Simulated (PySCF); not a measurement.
C$_{6}$H$_{12}$O$_{2}$Si

The calculation's input:

```
{"job": {"kind": "nmr", "xc": "PBE0", "basis": "pcSseg-1"}, "charge": 0, "multiplicity": 1}
C     -2.964399     1.314044     0.055978
C     -2.279587     0.041424     0.496418
O     -2.619984    -0.579817     1.478171
C     -1.145621    -0.375635    -0.351503
C     -0.779569    -1.845865    -0.418193
C      0.087617    -0.938446     0.362775
O      1.338144    -0.624696    -0.126968
C      1.895205     0.553559     0.438934
Si     3.548934     0.807730    -0.475101
H     -3.431602     1.152443    -0.913658
H     -3.723384     1.599449     0.779040
H     -2.235308     2.114736    -0.048554
H     -0.956257     0.216026    -1.237167
H     -1.412656    -2.526476     0.129863
H     -0.403982    -2.214215    -1.359191
H      0.018212    -0.970750     1.449547
H      1.208958     1.399524     0.301364
H      2.023262     0.420823     1.521264
H      3.252526     0.997711    -1.894306
H      4.381737    -0.373291    -0.269440
H      4.188834     2.003369     0.080255
```

Launched as:

```sh
OMP_NUM_THREADS=1 python probes_run.py task.json out
```

Geometry: GFN2-xTB.

Method: PBE0/pcSseg-1, SCF density, gas phase, non-relativistic in PySCF.

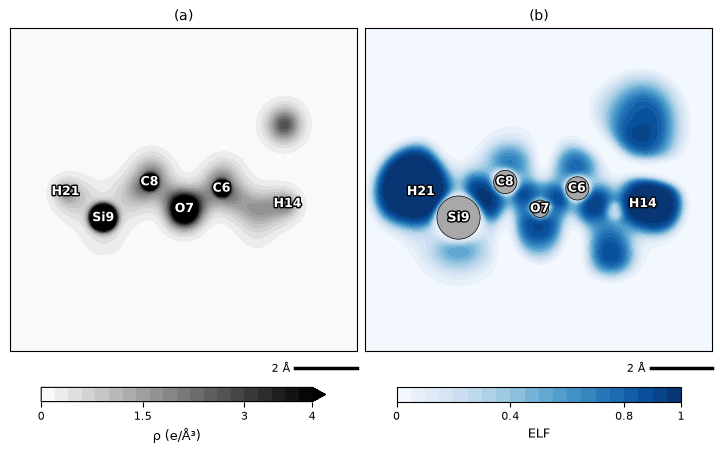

Figure 1. (a) electron density; (b) ELF on the plane of atoms C6, O7 and C8. Grey discs cover the atomic cores in the ELF map.

**Interpret the plot.**

The section cuts through C, O, Si and H sites.
C–Si (1.91 Å): ρ at the midpoint is about 0.93 e/Å³; the ELF peaks at about 1 between the atoms, as expected for localised, covalent bonding.
C–O (1.38 Å): ρ at the midpoint is about 2.2 e/Å³, with its minimum of 1.9 e/Å³ about 0.5 Å from C; the ELF peaks at about 0.90 between the atoms: a polar covalent bond.
Si–H (1.47 Å): ρ is about 0.8 e/Å³ halfway; the ELF climbs to about 1 towards the hydrogen, as it does in any bond to H.
The ELF also peaks beside O7 and O3, away from the bonds: lone-pair regions.

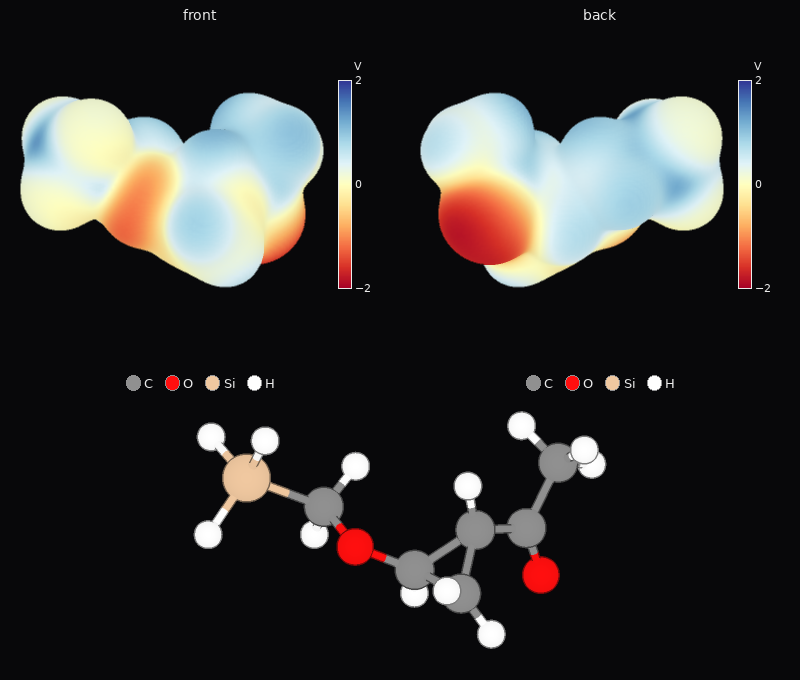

Figure 2. The electrostatic potential painted on the density surface at 0.002 e/bohr³, seen from the front and from behind; red is negative and blue positive. The bare structure is drawn below in the same view.

**Which sites attract a positive test charge, and which a negative one?**

A positive charge is drawn to the negative regions and a negative charge to the positive ones. The most negative region (about −1.8 V) lies over O3, the most positive (about +1.2 V) over Si9. O3 is a likely acceptor of a hydrogen bond.

**How polar is the molecule by this calculation?**

Its dipole moment is 2.50 D.

Timing: the PBE0/pcSseg-1 NMR shielding run behind this (21 atoms in its input) took 67 s of wall time on one thread of Arm Neoverse V1, with a peak memory of 0.98 GiB. The host was shared with other jobs.
